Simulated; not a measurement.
**Geometry relaxation of Ge62Cu2 (part 1 of 2)**

The run: geometry relaxation of Ge62Cu2 (defect cell, 64 atoms in the cell). Method and program: DFT, PBEsol, PAW, plane waves.

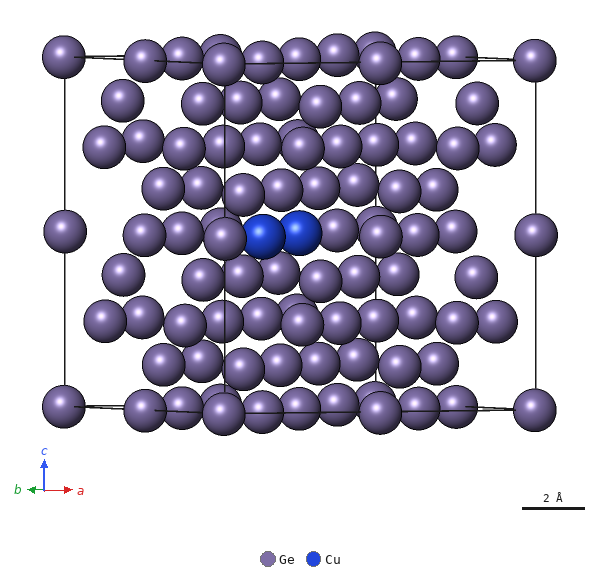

**Figure 1.** The structure as given in the input (spheres-only view of the cell of the calculation, seen at an oblique angle). An atom can appear more than once, as a periodic image.

## Input
```yaml
crystal:
  lattice:
    - [11.351184, 0.000000, 0.000000]
    - [0.000000, 11.351184, 0.000000]
    - [0.000000, 0.000000, 11.351184]
  atoms:
    - { symbol: Ge, position: [0.997998, 0.000919, 0.998755] }
    - { symbol: Ge, position: [0.001724, 0.999976, 0.499761] }
    - { symbol: Ge, position: [0.000731, 0.497825, 0.997936] }
    - { symbol: Ge, position: [0.999541, 0.499456, 0.499662] }
    - { symbol: Ge, position: [0.499668, 0.997845, 0.996854] }
    - { symbol: Ge, position: [0.502554, 0.999762, 0.500992] }
    - { symbol: Ge, position: [0.498495, 0.502071, 0.997858] }
    - { symbol: Ge, position: [0.122057, 0.119981, 0.122950] }
    - { symbol: Ge, position: [0.126078, 0.127995, 0.621615] }
    - { symbol: Ge, position: [0.126343, 0.626314, 0.125146] }
    - { symbol: Ge, position: [0.124451, 0.625128, 0.629112] }
    - { symbol: Ge, position: [0.627851, 0.125196, 0.124691] }
    - { symbol: Ge, position: [0.626413, 0.124008, 0.626276] }
    - { symbol: Ge, position: [0.624691, 0.626343, 0.123215] }
    - { symbol: Ge, position: [0.623296, 0.625436, 0.624864] }
    - { symbol: Ge, position: [0.250938, 0.252055, 0.996506] }
    - { symbol: Ge, position: [0.249226, 0.749992, 0.997349] }
    - { symbol: Ge, position: [0.248937, 0.750070, 0.497231] }
    - { symbol: Ge, position: [0.753193, 0.251376, 0.001230] }
    - { symbol: Ge, position: [0.748370, 0.247748, 0.497822] }
    - { symbol: Ge, position: [0.747854, 0.747872, 0.001517] }
    - { symbol: Ge, position: [0.748597, 0.752138, 0.500001] }
    - { symbol: Ge, position: [0.372879, 0.374722, 0.126576] }
    - { symbol: Ge, position: [0.373899, 0.371239, 0.627471] }
    - { symbol: Ge, position: [0.376809, 0.874172, 0.127269] }
    - { symbol: Ge, position: [0.374905, 0.875207, 0.623305] }
    - { symbol: Ge, position: [0.876553, 0.375456, 0.125432] }
    - { symbol: Ge, position: [0.875412, 0.376492, 0.623075] }
    - { symbol: Ge, position: [0.876000, 0.872835, 0.126257] }
    - { symbol: Ge, position: [0.875983, 0.872414, 0.626263] }
    - { symbol: Ge, position: [0.248619, 0.996925, 0.251654] }
    - { symbol: Ge, position: [0.252380, 0.000592, 0.755626] }
    - { symbol: Ge, position: [0.248532, 0.497630, 0.250176] }
    - { symbol: Ge, position: [0.251134, 0.496056, 0.750959] }
    - { symbol: Ge, position: [0.748073, 0.001585, 0.251913] }
    - { symbol: Ge, position: [0.750026, 0.000516, 0.750537] }
    - { symbol: Ge, position: [0.747706, 0.499469, 0.247475] }
    - { symbol: Ge, position: [0.749266, 0.502134, 0.750186] }
    - { symbol: Ge, position: [0.373577, 0.126018, 0.371814] }
    - { symbol: Ge, position: [0.371907, 0.124470, 0.871517] }
    - { symbol: Ge, position: [0.376825, 0.624364, 0.376173] }
    - { symbol: Ge, position: [0.373925, 0.626387, 0.872536] }
    - { symbol: Ge, position: [0.875062, 0.127422, 0.377692] }
    - { symbol: Ge, position: [0.876491, 0.124992, 0.875186] }
    - { symbol: Ge, position: [0.877935, 0.624561, 0.375820] }
    - { symbol: Ge, position: [0.873165, 0.626207, 0.877447] }
    - { symbol: Ge, position: [0.001875, 0.250653, 0.246739] }
    - { symbol: Ge, position: [0.998824, 0.251856, 0.752568] }
    - { symbol: Ge, position: [0.002274, 0.750521, 0.248323] }
    - { symbol: Ge, position: [0.000132, 0.752219, 0.746150] }
    - { symbol: Ge, position: [0.499651, 0.250983, 0.248256] }
    - { symbol: Ge, position: [0.502821, 0.252313, 0.753429] }
    - { symbol: Ge, position: [0.502850, 0.747502, 0.250629] }
    - { symbol: Ge, position: [0.498798, 0.748627, 0.749361] }
    - { symbol: Ge, position: [0.125194, 0.376773, 0.373432] }
    - { symbol: Ge, position: [0.122916, 0.375162, 0.877177] }
    - { symbol: Ge, position: [0.126107, 0.877024, 0.377139] }
    - { symbol: Ge, position: [0.121960, 0.874092, 0.875258] }
    - { symbol: Ge, position: [0.623815, 0.376447, 0.377038] }
    - { symbol: Ge, position: [0.627767, 0.376686, 0.874128] }
    - { symbol: Ge, position: [0.622845, 0.874222, 0.377357] }
    - { symbol: Ge, position: [0.624984, 0.873853, 0.874318] }
    - { symbol: Cu, position: [0.498703, 0.501791, 0.500202] }
    - { symbol: Cu, position: [0.252006, 0.250525, 0.497927] }
  symmetry: { detect: false }
kpoints:
  mp_grid: { grid: [1, 1, 1], shift: [0.25, 0.25, 0.25] }
hamiltonian:
  xc: pbesol
scf:
  occupations: { method: fermi_dirac, width: 0.01 }
relax:
  f_tol: 0.03
  max_steps: 80
  escape_saddle: false
  adjacent_minimum: "off"
output:
  forces: true
  eigenvalues: true
  populations: true
```

Launch command:
```bash
dft run in.yaml --threads 4 --pin off --max-ram 42750MiB --runs-dir r --events-out ev --progress --plain --backend cuda --devices 0, --max-vram 37GiB
```

## The program's output
```
Pseudopotentials: kind: paw
Functional definition: PBEsol
  exchange = pbesol_x
  correlation = pbesol_c
Crystal: 64 atoms, lattice volume = 1462.593 Å³
Basis set: ecut = 420 eV, 28425 PW (Γ), exchange–correlation on 160×160×160 points (8 copies of the dense FFT grid, shifted against one another)
Bands: 544, of which v1, the nominal top of the filled ones, is band 453 counted from 1 (452 counted from 0)
Symmetry: 1 space group operations
k-points: 1
Non-local potential: Ge, projectors of the file, l = 0: 2, l = 1: 2, l = 2: 3, l = 3: 1
Non-local potential: Cu, projectors of the file, l = 0: 3, l = 1: 2, l = 2: 3, l = 3: 1
PAW form: soft (Blöchl's): semilocal exchange-correlation on the pseudo side does not see the compensation charge
PAW frozen core: Ge, regenerated for the run's functional, and the local potential with it (the file was generated under x = pbe(κ = 0.804, μ = 0.2195149727645171), c = pbe(β = 0.06672455060314922))
PAW frozen core: Cu, regenerated for the run's functional, and the local potential with it (the file was generated under x = pbe(κ = 0.804, μ = 0.2195149727645171), c = pbe(β = 0.06672455060314922))
PAW one-centre angular grid: Ge, 590 points (default); XC on 64 Gauss nodes
PAW one-centre angular grid: Cu, 590 points (default); XC on 64 Gauss nodes
Initial density: superposition of atomic densities (neutral atoms: chi_scale 0, normalization atom), corrected by the library's trained network
Initial wavefunctions: pseudopotential atomic-orbital guess
Functional: x = pbesol(κ = 0.804, μ = 0.12345679012345678), c = pbesol(β = 0.046)
SCF iter   1: F=—  HF=-276890.697965 eV  |F-HF|=—  |Δ(HF+E_count)|=         —  Δρ=7.20e-3  dr2=1.38e0  ethr=1.77e-3  ⟨swp⟩=6.0  Hψ=1883  notcnv=0
preconditioner: auto → LDOS  [insulator: Δε(μ)=0.092 eV  Ē_g=21.895 eV  σ=0.010 eV  W_gap=0.98  n_scr=388 (ndim 8)  ℏωp=29.0 eV  f_vac=0.078  D(μ)=3.85/eV (n_scr^D=6)  ε∞_Penn≈2.8  β→1.0]
SCF iter   2: F=—  HF=-276891.343647 eV  |F-HF|=—  |Δ(HF+E_count)|=   6.46e-1  Δρ=1.27e-2  dr2=6.04e0  ethr=1.52e-4  ⟨swp⟩=3.0  Hψ=1094  notcnv=0  defer=83
preconditioner: auto → Resta (q_TF=auto, 2.519 Å⁻¹)  ε∞=2.7  [insulator: Δε(μ)=0.152 eV  Ē_g=22.033 eV  σ=0.010 eV  W_gap=1.00  n_scr=388 (ndim 8)  ℏωp=29.0 eV  f_vac=0.059  D(μ)=0.20/eV (n_scr^D=0)  ε∞_Penn≈2.7  β→0.5]
SCF iter   3: F=—  HF=-276890.473656 eV  |F-HF|=—  |Δ(HF+E_count)|=   8.70e-1  Δρ=3.02e-3  dr2=1.69e-1  ethr=1.52e-4  ⟨swp⟩=4.0  Hψ=933  notcnv=0  defer=83
SCF iter   4: F=—  HF=-276890.471657 eV  |F-HF|=—  |Δ(HF+E_count)|=   2.00e-3  Δρ=3.27e-3  dr2=2.17e-1  ethr=1.86e-5  ⟨swp⟩=3.0  Hψ=1088  notcnv=0  defer=83
SCF iter   5: F=—  HF=-276890.456789 eV  |F-HF|=—  |Δ(HF+E_count)|=   1.49e-2  Δρ=1.13e-3  dr2=4.90e-2  ethr=1.86e-5  ⟨swp⟩=2.0  Hψ=922  notcnv=0  defer=83
SCF iter   6: F=—  HF=-276890.457415 eV  |F-HF|=—  |Δ(HF+E_count)|=   6.26e-4  Δρ=6.43e-4  dr2=1.80e-2  ethr=5.40e-6  ⟨swp⟩=2.0  Hψ=527  notcnv=0  defer=83
SCF iter   7: F=—  HF=-276890.455346 eV  |F-HF|=—  |Δ(HF+E_count)|=   2.07e-3  Δρ=3.97e-4  dr2=5.84e-3  ethr=1.99e-6  ⟨swp⟩=2.0  Hψ=518  notcnv=0  defer=83
SCF iter   8: F=—  HF=-276890.455253 eV  |F-HF|=—  |Δ(HF+E_count)|=   9.30e-5  Δρ=1.40e-4  dr2=9.26e-4  ethr=6.45e-7  ⟨swp⟩=2.0  Hψ=517  notcnv=0  defer=83
SCF iter   9: F=—  HF=-276890.455296 eV  |F-HF|=—  |Δ(HF+E_count)|=   4.30e-5  Δρ=9.57e-5  dr2=2.08e-4  ethr=1.02e-7  ⟨swp⟩=2.0  Hψ=599  notcnv=0  defer=83
SCF iter  10: F=-276890.455301 eV  HF=-276890.455296 eV  |F-HF|=4.79e-6  |Δ(HF+E_count)|=   7.28e-8  Δρ=2.93e-5  dr2=1.38e-5  ethr=2.48e-9  ⟨swp⟩=9.0  Hψ=3106  notcnv=0
SCF 1 converged in 10 iterations: F = -276890.455301 eV  dr2 = 1.38e-5
  greatest PAW one-centre occupation: 1.000 electrons in one spin orbital (limit 2), on the Cu atom at site 62 (counted from 0), in its partial waves of l = 0
relax step   1: F+E_penalty+E_count = -276890.45530116 eV  Δ(F+E_penalty+E_count) = +0.000e0 eV  max|allowed force component| = 1.160e0 eV/Å  Δτ_max = 0.0000 Å  (10 SCF iters, dr2 threshold 2.25e-5 eV, accepted)
Initial density: handed on by an earlier stage of this run
Initial wavefunctions: those handed on with the density
iter 1 solved again at ethr=4.00e-5 eV; its pass at ethr=3.10e-3 eV (dr2=3.63e-1 eV) is discarded
SCF iter   1: F=—  HF=-276891.556675 eV  |F-HF|=—  |Δ(HF+E_count)|=         —  Δρ=5.69e-3  dr2=3.62e-1  ethr=4.00e-5  ⟨swp⟩=2.0  Hψ=1561  notcnv=0  defer=83
preconditioner: auto → LDOS  [insulator: Δε(μ)=0.080 eV  Ē_g=21.951 eV  σ=0.010 eV  W_gap=0.96  n_scr=388 (ndim 8)  ℏωp=29.0 eV  f_vac=0.060  D(μ)=7.15/eV (n_scr^D=18)  ε∞_Penn≈2.7  β→1.0]
SCF iter   2: F=—  HF=-276891.595440 eV  |F-HF|=—  |Δ(HF+E_count)|=   3.88e-2  Δρ=5.90e-3  dr2=6.66e-1  ethr=3.99e-5  ⟨swp⟩=4.0  Hψ=930  notcnv=0  defer=83
SCF iter   3: F=—  HF=-276891.510773 eV  |F-HF|=—  |Δ(HF+E_count)|=   8.47e-2  Δρ=2.09e-3  dr2=5.37e-2  ethr=3.99e-5  ⟨swp⟩=3.0  Hψ=929  notcnv=0  defer=83
SCF iter   4: F=—  HF=-276891.499965 eV  |F-HF|=—  |Δ(HF+E_count)|=   1.08e-2  Δρ=8.14e-4  dr2=1.61e-2  ethr=5.93e-6  ⟨swp⟩=2.0  Hψ=1087  notcnv=0  defer=83
SCF iter   5: F=—  HF=-276891.498740 eV  |F-HF|=—  |Δ(HF+E_count)|=   1.23e-3  Δρ=3.32e-4  dr2=5.12e-3  ethr=1.78e-6  ⟨swp⟩=2.0  Hψ=917  notcnv=0  defer=83
SCF iter   6: F=—  HF=-276891.498745 eV  |F-HF|=—  |Δ(HF+E_count)|=   4.85e-6  Δρ=5.21e-4  dr2=4.92e-3  ethr=5.65e-7  ⟨swp⟩=2.0  Hψ=917  notcnv=0  defer=83
SCF iter   7: F=—  HF=-276891.498302 eV  |F-HF|=—  |Δ(HF+E_count)|=   4.43e-4  Δρ=2.26e-4  dr2=1.43e-3  ethr=5.43e-7  ⟨swp⟩=2.0  Hψ=916  notcnv=0  defer=83
relax step   2: F+E_penalty+E_count = -276891.49810064 eV  Δ(F+E_penalty+E_count) = -1.043e0 eV  max|allowed force component| = 3.962e-1 eV/Å  Δτ_max = 0.1903 Å  (10 SCF iters, dr2 threshold 8.40e-5 eV, accepted)
preconditioner: auto → Resta (q_TF=auto, 2.519 Å⁻¹)  ε∞=2.7  [insulator: Δε(μ)=0.128 eV  Ē_g=21.957 eV  σ=0.010 eV  W_gap=1.00  n_scr=388 (ndim 8)  ℏωp=29.0 eV  f_vac=0.059  D(μ)=0.68/eV (n_scr^D=0)  ε∞_Penn≈2.7]
preconditioner: auto → LDOS  [insulator: Δε(μ)=0.097 eV  Ē_g=21.958 eV  σ=0.010 eV  W_gap=0.98  n_scr=388 (ndim 8)  ℏωp=29.0 eV  f_vac=0.059  D(μ)=3.06/eV (n_scr^D=6)  ε∞_Penn≈2.7  β→1.0]
relax step   3: F+E_penalty+E_count = -276891.59831223 eV  Δ(F+E_penalty+E_count) = -1.002e-1 eV  max|allowed force component| = 1.199e-1 eV/Å  Δτ_max = 0.0610 Å  (8 SCF iters, dr2 threshold 9.81e-6 eV, accepted)
preconditioner: auto → Resta (q_TF=auto, 2.519 Å⁻¹)  ε∞=2.7  [insulator: Δε(μ)=0.149 eV  Ē_g=21.952 eV  σ=0.010 eV  W_gap=1.00  n_scr=388 (ndim 8)  ℏωp=29.0 eV  f_vac=0.059  D(μ)=0.23/eV (n_scr^D=0)  ε∞_Penn≈2.7]
SCF iter   2: F=—  HF=-276891.611017 eV  |F-HF|=—  |Δ(HF+E_count)|=   2.89e-3  Δρ=7.11e-4  dr2=6.71e-3  ethr=1.65e-6  ⟨swp⟩=2.0  Hψ=1080  notcnv=0  defer=83
SCF iter   3: F=—  HF=-276891.613299 eV  |F-HF|=—  |Δ(HF+E_count)|=   2.28e-3  Δρ=9.01e-4  dr2=1.44e-2  ethr=7.41e-7  ⟨swp⟩=2.0  Hψ=922  notcnv=0  defer=83  recentre
SCF iter   4: F=—  HF=-276891.613882 eV  |F-HF|=—  |Δ(HF+E_count)|=   5.83e-4  Δρ=3.25e-4  dr2=1.23e-3  ethr=7.41e-7  ⟨swp⟩=2.0  Hψ=920  notcnv=0  defer=83
SCF iter   5: F=—  HF=-276891.612103 eV  |F-HF|=—  |Δ(HF+E_count)|=   1.78e-3  Δρ=5.74e-5  dr2=4.69e-5  ethr=1.36e-7  ⟨swp⟩=2.0  Hψ=913  notcnv=0  defer=83
SCF iter   6: F=—  HF=-276891.612112 eV  |F-HF|=—  |Δ(HF+E_count)|=   9.88e-6  Δρ=7.69e-5  dr2=8.12e-5  ethr=5.17e-9  ⟨swp⟩=2.0  Hψ=915  notcnv=0  defer=83
SCF iter   7: F=—  HF=-276891.612104 eV  |F-HF|=—  |Δ(HF+E_count)|=   8.34e-6  Δρ=2.55e-5  dr2=9.13e-6  ethr=5.17e-9  ⟨swp⟩=2.0  Hψ=915  notcnv=0  defer=83
SCF iter   8: F=-276891.612103 eV  HF=-276891.612103 eV  |F-HF|=2.15e-7  |Δ(HF+E_count)|=   7.19e-7  Δρ=6.74e-6  dr2=5.90e-7  ethr=1.45e-10  ⟨swp⟩=8.0  Hψ=2588  notcnv=0
SCF 4 converged in 8 iterations: F = -276891.612103 eV  dr2 = 5.90e-7
relax step   4: F+E_penalty+E_count = -276891.61210316 eV  Δ(F+E_penalty+E_count) = -1.379e-2 eV  max|allowed force component| = 4.486e-2 eV/Å  Δτ_max = 0.0360 Å  (8 SCF iters, dr2 threshold 1.32e-6 eV, accepted)
SCF iter   1: F=—  HF=-276891.615240 eV  |F-HF|=—  |Δ(HF+E_count)|=         —  Δρ=8.98e-4  dr2=7.08e-3  ethr=7.26e-6  ⟨swp⟩=3.0  Hψ=1109  notcnv=0  defer=83
preconditioner: auto → Resta (q_TF=auto, 2.519 Å⁻¹)  ε∞=2.7  [insulator: Δε(μ)=0.152 eV  Ē_g=21.951 eV  σ=0.010 eV  W_gap=1.00  n_scr=388 (ndim 8)  ℏωp=29.0 eV  f_vac=0.059  D(μ)=0.20/eV (n_scr^D=0)  ε∞_Penn≈2.7]
SCF iter   2: F=—  HF=-276891.613567 eV  |F-HF|=—  |Δ(HF+E_count)|=   1.67e-3  Δρ=4.65e-4  dr2=2.16e-3  ethr=7.81e-7  ⟨swp⟩=2.0  Hψ=1080  notcnv=0  defer=83
SCF iter   3: F=—  HF=-276891.615231 eV  |F-HF|=—  |Δ(HF+E_count)|=   1.66e-3  Δρ=4.25e-4  dr2=3.40e-3  ethr=2.38e-7  ⟨swp⟩=2.0  Hψ=917  notcnv=0  defer=83
SCF iter   4: F=—  HF=-276891.617052 eV  |F-HF|=—  |Δ(HF+E_count)|=   1.82e-3  Δρ=3.15e-4  dr2=1.38e-3  ethr=2.38e-7  ⟨swp⟩=2.0  Hψ=917  notcnv=0  defer=83
SCF iter   5: F=—  HF=-276891.613070 eV  |F-HF|=—  |Δ(HF+E_count)|=   3.98e-3  Δρ=4.38e-5  dr2=3.00e-5  ethr=1.52e-7  ⟨swp⟩=2.0  Hψ=913  notcnv=0  defer=83
SCF iter   6: F=—  HF=-276891.615315 eV  |F-HF|=—  |Δ(HF+E_count)|=   2.24e-3  Δρ=2.19e-5  dr2=9.29e-6  ethr=3.31e-9  ⟨swp⟩=2.0  Hψ=914  notcnv=0  defer=83
SCF iter   7: F=—  HF=-276891.615315 eV  |F-HF|=—  |Δ(HF+E_count)|=   3.41e-7  Δρ=2.46e-5  dr2=8.31e-6  ethr=1.03e-9  ⟨swp⟩=2.0  Hψ=915  notcnv=0  defer=83
SCF iter   8: F=—  HF=-276891.615314 eV  |F-HF|=—  |Δ(HF+E_count)|=   1.00e-6  Δρ=4.43e-6  dr2=3.47e-7  ethr=9.17e-10  ⟨swp⟩=2.0  Hψ=914  notcnv=0  defer=83
SCF iter   9: F=-276891.615314 eV  HF=-276891.615314 eV  |F-HF|=2.21e-8  |Δ(HF+E_count)|=   1.95e-8  Δρ=2.06e-6  dr2=6.35e-8  ethr=1.10e-11  ⟨swp⟩=9.0  Hψ=2069  notcnv=0
SCF 5 converged in 9 iterations: F = -276891.615314 eV  dr2 = 6.35e-8
relax step   5: F+E_penalty+E_count = -276891.61531385 eV  Δ(F+E_penalty+E_count) = -3.211e-3 eV  max|allowed force component| = 2.075e-2 eV/Å  Δτ_max = 0.0207 Å  (9 SCF iters, accepted)
```

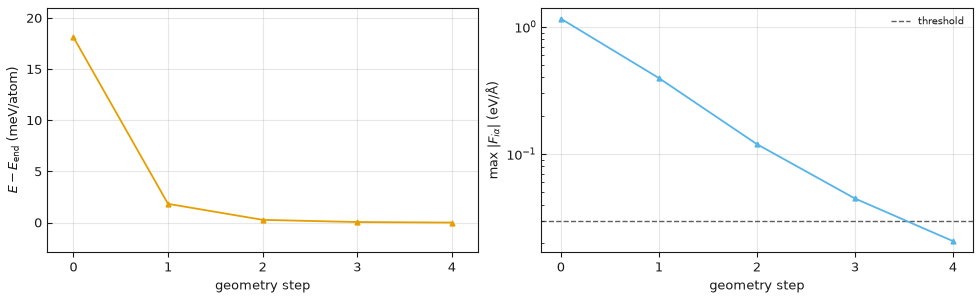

**Figure 2.** Progress of the relaxation, step by step (the first geometry is step 0 here and step 1 in the log).

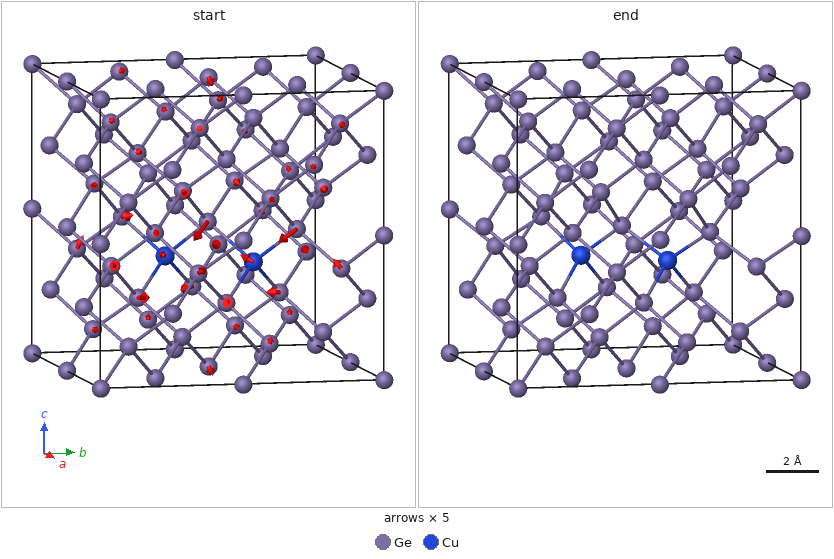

**Figure 3.** Before (left) and after (right) the relaxation, at one scale (ball-and-stick view of the cell of the calculation (origin shifted), seen slightly off an axis). The red arrows give the displacements, magnified 5 times. The energy falls by 18.1 meV per atom in 4 geometry steps. Largest force component: 1.2 eV/Å at the start, 0.021 eV/Å at the end. The largest move is that of Ge24, 0.22 Å. Largest moves by element: Ge 0.22 Å, Cu 0.12 Å. The cell doesn't change. Among the contacts that change: Ge24–Cu64 2.440 → 2.258 Å, Ge15–Cu63 2.444 → 2.301 Å, Ge20–Ge43 2.407 → 2.520 Å, Ge55–Cu64 2.474 → 2.363 Å. Among the angles that change: Ge15–Ge22–Ge30 109.2° → 117.2°, Ge22–Ge15–Cu63 109.6° → 117.2°, Ge15–Cu63–Ge24 109.4° → 116.8°. (Atoms are counted from 1 in the order of the input.)

The PBEsol relaxation behind this (64 atoms in its input) took 8.6 s (wall time) on one NVIDIA H100 GPU, with 4 threads of AMD EPYC 7R13. The host was shared, and the program was a development build.
